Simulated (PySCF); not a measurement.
C2H10B2Si2 (SMILES B[SiH](B)C(=C)[SiH3])

| atom | x (Å) | y (Å) | z (Å) |
| --- | --- | --- | --- |
| B | -1.5543 | 0.5383 | 1.5846 |
| Si | -0.8683 | 0.6022 | -0.2534 |
| B | -2.2325 | -0.1850 | -1.4152 |
| C | 0.8309 | -0.2922 | -0.2766 |
| C | 0.9943 | -1.4567 | -0.8971 |
| Si | 2.2615 | 0.4957 | 0.6714 |
| H | -2.0815 | 1.4576 | 2.0792 |
| H | -1.5076 | -0.4483 | 2.2125 |
| H | -0.4862 | 1.9811 | -0.6716 |
| H | -3.0504 | 0.4804 | -1.9224 |
| H | -2.3335 | -1.3411 | -1.5670 |
| H | 1.9351 | -1.9905 | -0.8934 |
| H | 0.1995 | -1.9427 | -1.4444 |
| H | 3.3921 | -0.4345 | 0.7538 |
| H | 2.6957 | 1.7241 | 0.0016 |
| H | 1.7977 | 0.8207 | 2.0264 |

Geometry: GFN2-xTB.

Method: PBE0/pcSseg-1, SCF density, gas phase, non-relativistic (PySCF 2.14.0).

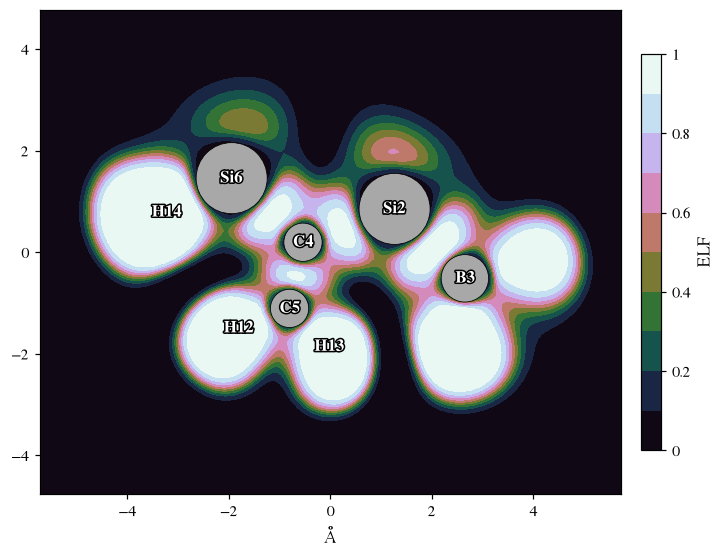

Figure 1. ELF on the plane of atoms H12, C5 and H13. Grey discs cover the atomic cores.

Q: Read the bonding off the picture.

A: The section cuts through Si, B, C and H sites. C–C (1.33 Å): the ELF peaks at about 0.90 between the atoms; a multiple bond. C–Si (1.89 Å): the ELF peaks at about 0.95 between the atoms: a covalent bond. Si–B (1.96 Å): the ELF peaks at about 1 between the atoms: a covalent bond. C–H (1.08 Å): the ELF climbs to about 1 towards the hydrogen, as it does in any bond to H; a covalent bond by its length. Si–H (1.47 Å): the ELF climbs to about 1 towards the hydrogen.

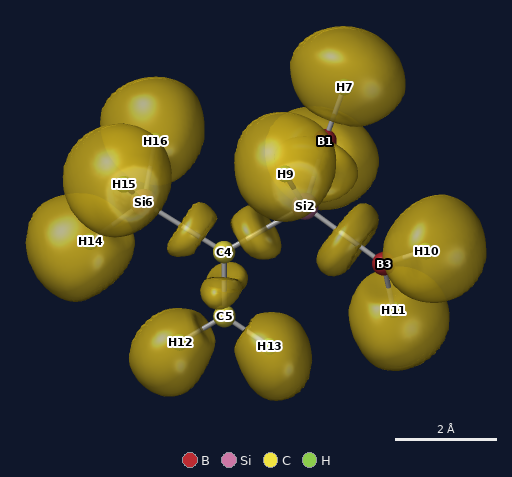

Figure 2. Isosurface of the ELF at 0.8 (yellow), seen across its widest extent. Core shells and regions of very low density are left out.

Q: What do the ELF domains correspond to?

A: At this value the surface marks out two regions between bonded B–Si atoms (shared pairs), one region between bonded C–C atoms (shared pairs), two regions between bonded C–Si atoms (shared pairs) and ten regions around hydrogen nuclei.

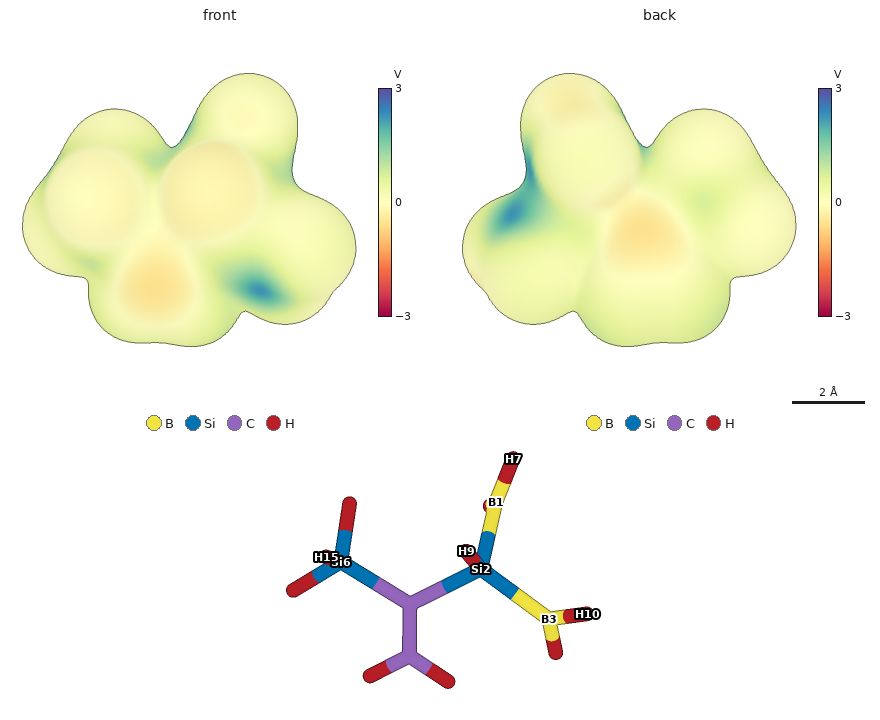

Figure 3. The molecular electrostatic potential painted on the density surface at 0.002 e/bohr³, seen from the front and from behind; the colour scale runs from red (negative) to blue (positive). The bare structure is drawn below in the same view.

Q: Where is the surface potential most negative and most positive?

A: The most negative region (about −0.5 V) lies over the π face of C4 and C5, the most positive (about +2.1 V) over B1 and B3.

Q: How polar is the molecule by this calculation?

A: Its dipole moment is 0.89 D.

Timing: the PBE0/pcSseg-1 NMR shielding run behind this (16 atoms in its input) needed 33 s of wall time on one thread of Arm Neoverse V1, with a peak memory of 0.76 GiB. The host was shared, so the time is rough.
